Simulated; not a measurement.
## Meshes and cutoff for the phonons of CaCu3 (built on the sites of a database entry of MgAg3)

Aim: how dense must the meshes and how high the cutoff be for the phonons of CaCu3 (built on the sites of a database entry of MgAg3)?

Calculated with an electronic-structure code; DFT LDA, scalar-relativistic, plane waves, PAW.

The structure was built from a prototype and need not be the compound's stable phase.

## (1) The starting structure

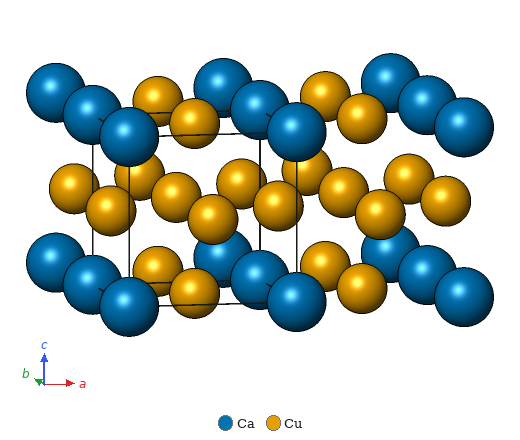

The cell as given, slightly off an axis (calcium blue, copper orange). 2×2×1 cells are drawn. Some periodic images of atoms are drawn too.

## (2) Tight relaxation

Phonons need a cell at rest on their own settings, so the relaxation is repeated with tight tolerances on forces and stress on the k mesh and occupations of the first response run.

File input.yaml:

```yaml
crystal:
  lattice:
    - [3.9107714151, 0.0, 0.0]
    - [0.0, 3.9107714151, 0.0]
    - [0.0, 0.0, 3.9107714151]
  atoms:
    - { symbol: Ca, position: [0.0, 0.0, 0.0] }
    - { symbol: Cu, position: [0.0, 0.5, 0.5] }
    - { symbol: Cu, position: [0.5, 0.0, 0.5] }
    - { symbol: Cu, position: [0.5, 0.5, 0.0] }
kpoints:
  mp_grid: { grid: [12, 12, 12] }
hamiltonian:
  xc: lda
scf:
  occupations: { method: methfessel_paxton, width: 0.2 }
output:
  forces: true
  stress: true
  eigenvalues: true
relax:
  adjacent_minimum: "off"
  f_tol: 0.001
  max_steps: 60
  cell: { stress_tol: 0.01 }
```

Run with:

```sh
$ dft run input.yaml --threads 8 --pin off --max-ram 14336MiB --backend cpu --events-out ev --progress --plain --runs-dir out
```

Numbers of over 12 decimals in the logs are rounded to 6 here.

Log:

```text
Engine: dft, aarch64-unknown-linux-gnu
Pseudopotentials: kind: paw
Pseudopotential: Ca, paw, valence charge 10, recommended cutoff 420 eV (normal), Ca.paw
Pseudopotential: Cu, paw, valence charge 19, recommended cutoff 420 eV (normal), Cu.paw
Functional definition: SPW92
  exchange = slater_x
  correlation = pw_c
Crystal: 4 atoms, lattice volume = 59.812 Å³
Basis set: ecut = 420 eV, 1189 PW (Γ)
[...]
F+E_penalty+E_count = -21438.91279448 eV   max|allowed force component| = 3.616e-29 eV/Å   (the final SCF, on the basis selected at the relaxed cell)
  cell:  # Å, volume = 59.8119 Å³
    - [3.9107714151, 0.0, 0.0]
    - [0.0, 3.9107714151, 0.0]
    - [0.0, 0.0, 3.9107714151]
  atoms:
    - { symbol: Ca, position: [0.0, 0.0, 0.0] }
    - { symbol: Cu, position: [0.0, 0.5, 0.5] }
    - { symbol: Cu, position: [0.5, 0.0, 0.5] }
    - { symbol: Cu, position: [0.5, 0.5, 0.0] }
[key lines of the parts left out:]
SCF converged after 7 iterations
Free energy (F): -21438.912794 eV
Fermi energy:    13.398445 eV
P = ⅓ Tr σ = -0.0082 GPa (-0.082 kbar)
```

Wall time 6.5 s (8 threads of Arm Neoverse N1, shared host); peak memory 0.59 GiB; 47 s of CPU time.

Little changed from the start: no atom moved by 0.005 Å and no cell edge by 0.1 %.

Numbers from this step:

```yaml
pressure: -0.008174 GPa
volume_per_atom: 14.95 Å³
gap_on_the_k_mesh: 0 eV
```

The forces vanish by symmetry and the pressure is -0.008 GPa, within the tolerances set. The cell now holds 14.95 Å³/atom.

## (3) The dispersion

Stability and thermal properties need the whole zone. Linear response on a 4×4×4 q mesh gives force constants as far as a supercell of that size would.

input.yaml, the sections that differ from step 2:

```yaml
output:
  eigenvalues: true
phonons:
  method: dfpt
  qmesh: [4, 4, 4]
  temperatures: { t_max: 1000, t_step: 50 }
  qpath:
    path:
      - [[0.0, 0.0, 0.0], [0.0, 0.5, 0.0], [0.5, 0.5, 0.0], [0.0, 0.0, 0.0], [0.5, 0.5, 0.5], [0.0, 0.5, 0.0]]
      - [[0.5, 0.5, 0.5], [0.5, 0.5, 0.0]]
    npoints: 10
# crystal, kpoints, hamiltonian, scf: as in step 2
# relax: removed
```

Log:

```text
[...]
Crystal: 4 atoms, lattice volume = 59.812 Å³
Basis set: ecut = 420 eV, 1189 PW (Γ), exchange–correlation on 54×54×54 points (8 copies of the dense FFT grid, shifted against one another)
Bands: 41, of which v1, the nominal top of the filled ones, is band 34 counted from 1 (33 counted from 0)
Symmetry: 48 space group operations
k-points: 84 of 1728
[...]
SCF iter   1: F=—  HF=-21438.934436 eV  |F-HF|=—  |Δ(HF+E_count)|=         —  Δρ=1.66e-2  dr2=7.47e-2  ethr=1.77e-3  ⟨swp⟩=7.8  Hψ=14656  notcnv=0
[...]
SCF iter  10: F=-21438.912795 eV  HF=-21438.912795 eV  |F-HF|=3.64e-12  |Δ(HF+E_count)|=  6.18e-11  S|Δr|=    0.00e0  Δρ=9.91e-8  dr2=7.28e-12  ethr=1.00e-12  ⟨swp⟩=8.0  Hψ=18072  notcnv=0
SCF 1 converged in 10 iterations: F = -21438.912795 eV  dr2 = 7.28e-12
[...]
phonons: the bands overlap, so this run is a metal and interpolates without the dipole-dipole term. If the crystal is really an insulator or semiconductor, its LO-TO splitting is missing
NSCF: frozen V_eff on 84 k-points
[...]
DFPT response loops at q = (0, 0, 0) (fractional): preconditioner auto → Kerker (q_TF=auto, 2.780 Å⁻¹) (partly filled bands, converged f_vac=0.000); β = 1.00, the filter's whole step (`scf.mixing.beta` (0.50) is not read by the response loops under this deck's `scf.mixing.preconditioner`; to damp them name `kerker` or `kerker_dos`, under which they read `scf.mixing.beta`, and type it under 1.00, their step now; both keys bind the ground state too); Broyden in place of MSR1
[...]
SCF converged after 10 iterations
[...]
Free energy (F): -21438.912795 eV
[...]
Internal energy: -21438.914077 eV  (E = F + TS)
E sigma→0 (E₀):  -21438.913115 eV
Entropy (-TS):   0.001282 eV (0.321 meV/atom)
Fermi energy:    13.398445 eV
[...]
--- Band table (eV; the first three rows and the last of 84) ---
  k-point 0: bands = [... 30 lower, 11.2781, 11.2781, 15.1574, 15.1574, 15.2525, 15.2525, 15.2525, 18.5838, ... 3 higher]
  k-point 1: bands = [... 30 lower, 11.2244, 11.2782, 14.2316, 15.1621, 15.2628, 15.2628, 16.0162, 18.5761, ... 3 higher]
  k-point 2: bands = [... 30 lower, 11.0787, 11.2783, 13.1799, 15.1761, 15.2690, 15.2690, 16.6610, 18.5682, ... 3 higher]
  k-point 83: bands = [... 30 lower, 11.1308, 12.2854, 13.6107, 13.6107, 13.6107, 13.7234, 13.7234, 13.7234, ... 3 higher]
--- Phonons (Γ-DFPT): 3 representative perturbations + reference (Σ response iterations 11) ---
  ASR residual: 9.507e-5 → 0.000e0 eV/Å²; symmetrization residual: 7.700e-6 eV/Å²
  ASR residual per site (eV/Å²): 9.51e-5 5.38e-5 5.38e-5 5.38e-5
  Γ frequencies (cm⁻¹): -48.49 -48.49 -48.49 0.00 0.00 0.00 143.74 143.74 143.74 258.06 258.06 258.06
--- Phonons (arbitrary-q DFPT): 10 irreducible q on the 4×4×4 mesh ---
  q = [0.0000, 0.0000, 0.0000] (star 1, of the zone-centre solve; hermiticity 2.16e-6, symmetrization 3.21e-12): -48.49 -48.49 -48.49 -0.00 0.00 0.00 143.74 143.74 143.74 258.06 258.06 258.06
  q = [0.0000, 0.0000, 0.2500] (star 6, 7 solved perturbations in 3612 linear systems a pass and spin channel, the states on 588 of 1728 k-point pairs; hermiticity 1.97e-6, symmetrization 2.10e-12): -50.68 -50.68 -37.57 46.30 46.30 89.95 140.64 141.27 141.27 252.28 252.28 256.10
[...]
q = [0.0000, 0.2500, -0.5000] (star 12, 12 solved perturbations on 588 of 1728 k-point pairs; hermiticity 1.22e-6, symmetrization 1.61e-13): -53.13 -49.78 41.11 80.01 102.07 111.48 131.96 134.72 142.77 229.55 253.26 258.50
[...]
sum rule: each row above includes the acoustic sum rule's correction from the zone centre's row sums; it moved no ω² by more than (0.80 cm⁻¹)²
  mesh force constants: q→R imaginary residual 2.25e-18; ASR residual 9.507e-5 → 0.000e0 eV/Å²; symmetrization residual 4.441e-15 eV/Å²
  interpolated dispersion: 62 rows × 12 modes
  density of states and harmonic sums: on the 16×16×16 q-mesh, interpolated from the force constants of a 4×4×4 supercell (no non-analytic term)
  largest difference from the sums on the solved wave vectors: F 5.18e-2 eV, S 6.52e-5 and C_V 1.38e-5 eV/K
  zero-point energy: 0.088500 eV/cell   skipped modes (ω ≤ 0): 412, of them read as no rigid motion or as one in doubt: 409 (2.358e0 modes/cell left out, lowest -62.93 cm⁻¹)   left out of the sums: 1.97e-1 of the cell's modes: C_V's classical limit lies that fraction below 3 k_B per atom; for a crystal, a wire or a layer, F and S can be off by more, and a phonons.interpolated_qmesh denser along its periods is the remedy for the sampling
```

It took 45 min on 8 threads; peak memory 8.3 GiB.

Reading the cycles: dr2 is the Hartree energy of the density residual (eV), the measure of convergence; HF is the Harris–Foulkes estimate of the energy, which meets the free energy F at convergence.

Numbers from this step:

| Item | Value |
| --- | --- |
| sum-rule residual before enforcement | 9.51e-5 eV/Å² |
| lowest frequency on the path | -62.93 cm⁻¹ |
| point group | m-3m |
| highest frequency on the path or at a solved wavevector | 267.7 cm⁻¹ |
| highest optical mode at the zone centre (no LO-TO term) | 258.1 cm⁻¹ |
| lowest optical zone-centre mode | -48.49 cm⁻¹ |
| lowest mode on the q mesh (acoustic modes at Γ apart) | -62.93 cm⁻¹ |

Frequencies (cm⁻¹) solved at each irreducible wavevector; negative means imaginary. Frequencies by wavevector, by row:

| q in reciprocal lattice units | star | mode 1 | mode 2 | mode 3 | mode 4 | mode 10 | mode 11 | mode 12 |
| --- | --- | --- | --- | --- | --- | --- | --- | --- |
| 0 0 0 | 1 | -48.5 | -48.5 | -48.5 | 0 | 258.1 | 258.1 | 258.1 |
| 0 0 0.25 | 6 | -50.7 | -50.7 | -37.6 | 46.3 | 252.3 | 252.3 | 256.1 |
| 0 0 -0.5 | 3 | -48 | -48 | 11.9 | 75.3 | 244.6 | 244.6 | 250.7 |
| 0 0.25 0.25 | 12 | -56.1 | -50.5 | 15.2 | 52.9 | 242.1 | 246.1 | 261.1 |
| 0 0.25 -0.5 | 12 | -53.1 | -49.8 | 41.1 | 80 | 229.6 | 253.3 | 258.5 |
| 0 -0.5 -0.5 | 3 | -52 | -43.1 | 52.9 | 80.7 | 212.3 | 264.1 | 264.1 |
| 0.25 0.25 0.25 | 8 | -48.8 | -48.8 | 31.8 | 40.4 | 231.5 | 259.9 | 259.9 |
| 0.25 0.25 -0.5 | 12 | -49.2 | -45.4 | 25.8 | 44.3 | 243.1 | 258.9 | 262.3 |
| 0.25 -0.5 -0.5 | 6 | -45.5 | -44.4 | 26.4 | 26.4 | 250.3 | 266.8 | 266.8 |
| -0.5 -0.5 -0.5 | 1 | -62.9 | -62.9 | -62.9 | -58 | 267.7 | 267.7 | 267.7 |

Interpolated from a 4×4×4 q mesh. Phonon branches along the path, in cm⁻¹:

| point | branch 1 | branch 2 | branch 3 | branch 4 | branch 9 | branch 10 | branch 11 | branch 12 |
| --- | --- | --- | --- | --- | --- | --- | --- | --- |
| Γ | -48 | -48 | -48 | 0 | 144 | 258 | 258 | 258 |
| X | -48 | -48 | 12 | 75 | 140 | 245 | 245 | 251 |
| M | -52 | -43 | 53 | 81 | 150 | 212 | 264 | 264 |
| Γ | -48 | -48 | -48 | 0 | 144 | 258 | 258 | 258 |
| R | -63 | -63 | -63 | -58 | 150 | 268 | 268 | 268 |
| X | -48 | -48 | 12 | 75 | 140 | 245 | 245 | 251 |
| jump to R | -63 | -63 | -63 | -58 | 150 | 268 | 268 | 268 |
| M | -52 | -43 | 53 | 81 | 150 | 212 | 264 | 264 |

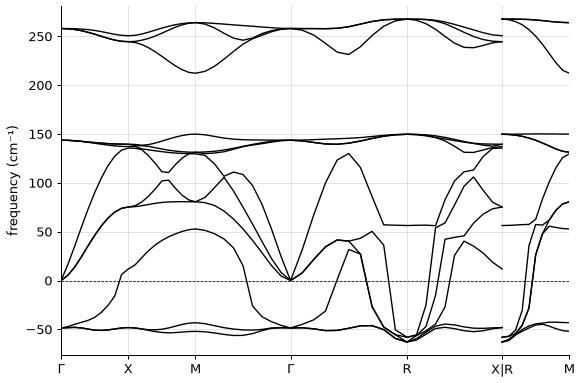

Phonon branches along the path.

Symmetry leaves 10 wavevectors to solve. The lowest mode among them, the acoustic zeros apart, lies at q = (-0.5, -0.5, -0.5) and is imaginary, 62.9i cm⁻¹, so the energy falls along it.

## (4) Another q mesh, q mesh 2×2×2

The q mesh is changed to 2×2×2, to see how far the force constants must reach.

input.yaml, as its differences from that of step 3:

```diff
@@ -20,3 +20,3 @@
   method: dfpt
-  qmesh: [4, 4, 4]
+  qmesh: [2, 2, 2]
   temperatures: { t_max: 1000, t_step: 50 }
```

Log:

```text
[...]
Crystal: 4 atoms, lattice volume = 59.812 Å³
Basis set: ecut = 420 eV, 1189 PW (Γ), exchange–correlation on 54×54×54 points (8 copies of the dense FFT grid, shifted against one another)
Bands: 41, of which v1, the nominal top of the filled ones, is band 34 counted from 1 (33 counted from 0)
Symmetry: 48 space group operations
k-points: 84 of 1728
[...]
k-point 83: bands = [... 30 lower, 11.1308, 12.2854, 13.6107, 13.6107, 13.6107, 13.7234, 13.7234, 13.7234, ... 3 higher]
[...]
ASR residual: 9.507e-5 → 0.000e0 eV/Å²; symmetrization residual: 7.700e-6 eV/Å²
  ASR residual per site (eV/Å²): 9.51e-5 5.38e-5 5.38e-5 5.38e-5
[...]
--- Phonons (arbitrary-q DFPT): 4 irreducible q on the 2×2×2 mesh ---
[...]
interpolated dispersion: 62 rows × 12 modes
[...]
[key lines of the parts left out:]
SCF converged after 10 iterations
Free energy (F): -21438.912795 eV
Fermi energy:    13.398445 eV
```

Run time: 7.3 min. Hardware: 8 threads; peak memory 2.4 GiB; 56 min of CPU time.

## (5) Another q mesh, q mesh 3×3×3

The q mesh is changed to 3×3×3, to see how far the force constants must reach.

input.yaml, as its differences from that of step 4:

```diff
@@ -20,3 +20,3 @@
   method: dfpt
-  qmesh: [2, 2, 2]
+  qmesh: [3, 3, 3]
   temperatures: { t_max: 1000, t_step: 50 }
```

Log:

```text
Engine: dft, aarch64-unknown-linux-gnu
Pseudopotentials: kind: paw
Pseudopotential: Ca, paw, valence charge 10, recommended cutoff 420 eV (normal), Ca.paw
Pseudopotential: Cu, paw, valence charge 19, recommended cutoff 420 eV (normal), Cu.paw
Functional definition: SPW92
  exchange = slater_x
  correlation = pw_c
Crystal: 4 atoms, lattice volume = 59.812 Å³
Basis set: ecut = 420 eV, 1189 PW (Γ), exchange–correlation on 54×54×54 points (8 copies of the dense FFT grid, shifted against one another)
Bands: 41, of which v1, the nominal top of the filled ones, is band 34 counted from 1 (33 counted from 0)
Symmetry: 48 space group operations
k-points: 84 of 1728
Non-local potential: Ca, projectors of the file, l = 0: 3, l = 1: 2, l = 2: 2
Non-local potential: Cu, projectors of the file, l = 0: 3, l = 1: 2, l = 2: 3, l = 3: 1
PAW form: soft (Blöchl's): semilocal exchange-correlation on the pseudo side does not see the compensation charge
PAW frozen core: Ca, regenerated for the run's functional, and the local potential with it (the file was generated under x = pbe(κ = 0.804, μ = 0.219515), c = pbe(β = 0.066725))
PAW frozen core: Cu, regenerated for the run's functional, and the local potential with it (the file was generated under x = pbe(κ = 0.804, μ = 0.219515), c = pbe(β = 0.066725))
PAW one-centre angular grid: Ca, 110 points (default); XC on 64 Gauss nodes
PAW one-centre angular grid: Cu, 590 points (default); XC on 64 Gauss nodes
Initial density: superposition of atomic densities (neutral atoms: chi_scale 0, normalization atom), corrected by the library's trained network
Initial wavefunctions: pseudopotential atomic-orbital guess
Functional: x = slater, c = lda
SCF iter   1: F=—  HF=-21438.934436 eV  |F-HF|=—  |Δ(HF+E_count)|=         —  Δρ=1.66e-2  dr2=7.47e-2  ethr=1.77e-3  ⟨swp⟩=7.8  Hψ=14656  notcnv=0
preconditioner: auto → Kerker (q_TF=auto, 2.780 Å⁻¹)  [metal: Δε(μ)=0.019 eV  Ē_g=9.679 eV  σ=0.200 eV  W_gap=0.08  n_scr=18 (ndim 8)  ℏωp=30.7 eV  f_vac=0.000  D(μ)=1.75/eV (n_scr^D=18)]
SCF iter   2: F=—  HF=-21438.913889 eV  |F-HF|=—  |Δ(HF+E_count)|=   2.05e-2  S|Δr|=    0.00e0  Δρ=3.60e-3  dr2=3.59e-3  ethr=1.12e-4  ⟨swp⟩=2.0  Hψ=5460  notcnv=0  defer=1
SCF iter   3: F=—  HF=-21438.913287 eV  |F-HF|=—  |Δ(HF+E_count)|=   6.02e-4  S|Δr|=    0.00e0  Δρ=2.13e-3  dr2=1.34e-3  ethr=5.36e-6  ⟨swp⟩=1.7  Hψ=3404  notcnv=0  defer=1
SCF iter   4: F=—  HF=-21438.912780 eV  |F-HF|=—  |Δ(HF+E_count)|=   5.07e-4  S|Δr|=    0.00e0  Δρ=2.34e-4  dr2=3.15e-5  ethr=2.01e-6  ⟨swp⟩=2.0  Hψ=4812  notcnv=0  defer=1
SCF iter   5: F=—  HF=-21438.912799 eV  |F-HF|=—  |Δ(HF+E_count)|=   1.98e-5  S|Δr|=    0.00e0  Δρ=1.15e-4  dr2=1.32e-5  ethr=4.70e-8  ⟨swp⟩=2.0  Hψ=4806  notcnv=0  defer=1
SCF iter   6: F=—  HF=-21438.912793 eV  |F-HF|=—  |Δ(HF+E_count)|=   6.13e-6  S|Δr|=    0.00e0  Δρ=2.40e-5  dr2=6.83e-7  ethr=1.97e-8  ⟨swp⟩=2.1  Hψ=4852  notcnv=0  defer=1
SCF iter   7: F=—  HF=-21438.912795 eV  |F-HF|=—  |Δ(HF+E_count)|=   1.58e-6  S|Δr|=    0.00e0  Δρ=1.14e-5  dr2=4.85e-8  ethr=1.02e-9  ⟨swp⟩=2.0  Hψ=5047  notcnv=0  defer=1
SCF iter   8: F=—  HF=-21438.912795 eV  |F-HF|=—  |Δ(HF+E_count)|=   3.31e-9  S|Δr|=    0.00e0  Δρ=2.73e-6  dr2=4.82e-9  ethr=7.24e-11  ⟨swp⟩=2.1  Hψ=4875  notcnv=0  defer=1
SCF iter   9: F=—  HF=-21438.912795 eV  |F-HF|=—  |Δ(HF+E_count)|=  9.64e-10  S|Δr|=    0.00e0  Δρ=5.50e-7  dr2=2.65e-10  ethr=7.20e-12  ⟨swp⟩=2.0  Hψ=4383  notcnv=0  defer=1
SCF iter  10: F=-21438.912795 eV  HF=-21438.912795 eV  |F-HF|=3.64e-12  |Δ(HF+E_count)|=  6.18e-11  S|Δr|=    0.00e0  Δρ=9.91e-8  dr2=7.28e-12  ethr=1.00e-12  ⟨swp⟩=8.0  Hψ=18072  notcnv=0
SCF 1 converged in 10 iterations: F = -21438.912795 eV  dr2 = 7.28e-12
[...]
phonons: the bands overlap, so this run is a metal and interpolates without the dipole-dipole term. If the crystal is really an insulator or semiconductor, its LO-TO splitting is missing
NSCF: frozen V_eff on 84 k-points
NSCF: frozen V_eff on 343 k-points
DFPT response loops at q = (0, 0, 0) (fractional): preconditioner auto → Kerker (q_TF=auto, 2.780 Å⁻¹) (partly filled bands, converged f_vac=0.000); β = 1.00, the filter's whole step (`scf.mixing.beta` (0.50) is not read by the response loops under this deck's `scf.mixing.preconditioner`; to damp them name `kerker` or `kerker_dos`, under which they read `scf.mixing.beta`, and type it under 1.00, their step now; both keys bind the ground state too); Broyden in place of MSR1
NSCF: frozen V_eff on 1176 k-points
DFPT response loops at q = (0, 0, 0.333333) (fractional): mixed as the last ones told, above
NSCF: frozen V_eff on 2016 k-points
DFPT response loops at q = (0, 0.333333, 0.333333) (fractional): mixed as the last ones told, above
NSCF: frozen V_eff on 3456 k-points
DFPT response loops at q = (0.333333, 0.333333, 0.333333) (fractional): mixed as the last ones told, above
```

Wall time 15 min (8 threads); peak memory 7.3 GiB.

The run was cut off at the time limit after its SCF cycle had converged; no result of it is taken.

The program's message: “Warning: RAYON”

## (6) Another k mesh, k-mesh 4×4×4, q mesh 2×2×2

The k mesh is changed to 4×4×4 on a small fixed q mesh, to find the coarsest that serves.

input.yaml, as its differences from that of step 5:

```diff
@@ -11,3 +11,3 @@
 kpoints:
-  mp_grid: { grid: [12, 12, 12] }
+  mp_grid: { grid: [4, 4, 4] }
 hamiltonian:
@@ -20,3 +20,3 @@
   method: dfpt
-  qmesh: [3, 3, 3]
+  qmesh: [2, 2, 2]
   temperatures: { t_max: 1000, t_step: 50 }
```

Log:

```text
[...]
Crystal: 4 atoms, lattice volume = 59.812 Å³
Basis set: ecut = 420 eV, 1189 PW (Γ), exchange–correlation on 54×54×54 points (8 copies of the dense FFT grid, shifted against one another)
Bands: 41, of which v1, the nominal top of the filled ones, is band 34 counted from 1 (33 counted from 0)
Symmetry: 48 space group operations
k-points: 10 of 64
[...]
SCF iter   1: F=—  HF=-21438.912914 eV  |F-HF|=—  |Δ(HF+E_count)|=         —  Δρ=2.13e-2  dr2=1.36e-1  ethr=1.77e-3  ⟨swp⟩=7.4  Hψ=1699  notcnv=0
[...]
SCF iter  10: F=-21438.878350 eV  HF=-21438.878350 eV  |F-HF|=0.00e0  |Δ(HF+E_count)|=    0.00e0  S|Δr|=    0.00e0  Δρ=3.15e-8  dr2=4.36e-13  ethr=1.00e-12  ⟨swp⟩=8.4  Hψ=1961  notcnv=0
SCF 1 converged in 10 iterations: F = -21438.878350 eV  dr2 = 4.36e-13
[...]
SCF converged after 10 iterations
[...]
Free energy (F): -21438.878350 eV
[...]
Internal energy: -21438.878312 eV  (E = F + TS)
E sigma→0 (E₀):  -21438.878340 eV
Entropy (-TS):   -0.000038 eV (-0.009 meV/atom)
Fermi energy:    13.193703 eV
[...]
--- Band table (eV; the first three rows and the last of 10) ---
  k-point 0: bands = [... 30 lower, 11.2075, 11.2075, 15.1433, 15.1433, 15.2446, 15.2446, 15.2446, 18.5967, ... 3 higher]
  k-point 1: bands = [... 30 lower, 10.8945, 11.2078, 12.1340, 15.1891, 15.2254, 15.2254, 17.2132, 18.5664, ... 3 higher]
  k-point 2: bands = [... 30 lower, 10.6273, 10.9056, 11.2081, 15.0390, 15.0390, 15.2570, 18.4055, 18.5358, ... 3 higher]
  k-point 9: bands = [... 30 lower, 11.0661, 12.2705, 13.5751, 13.5751, 13.5751, 13.7234, 13.7234, 13.7234, ... 3 higher]
[...]
ASR residual: 1.590e-5 → 0.000e0 eV/Å²; symmetrization residual: 6.276e-6 eV/Å²
  ASR residual per site (eV/Å²): 2.12e-6 1.59e-5 1.59e-5 1.59e-5
[...]
--- Phonons (arbitrary-q DFPT): 4 irreducible q on the 2×2×2 mesh ---
[...]
interpolated dispersion: 62 rows × 12 modes
[...]
```

It took 45 s on 8 threads; peak memory 0.66 GiB; 5.2 min of CPU time.

The run finished; it serves as a test, and its numbers are not taken as the result.

(Continued in part 2 of 3.)

[Logs are printed without paths, hosts, clocks, repeated set-up lines and the standing remarks that a program may print on its own settings, such as how far it seeks lower states.]

[Hosts, paths, dates, database ids (printed as entryN), source tags and the programs' standing remarks are cut or masked in the printed files.]
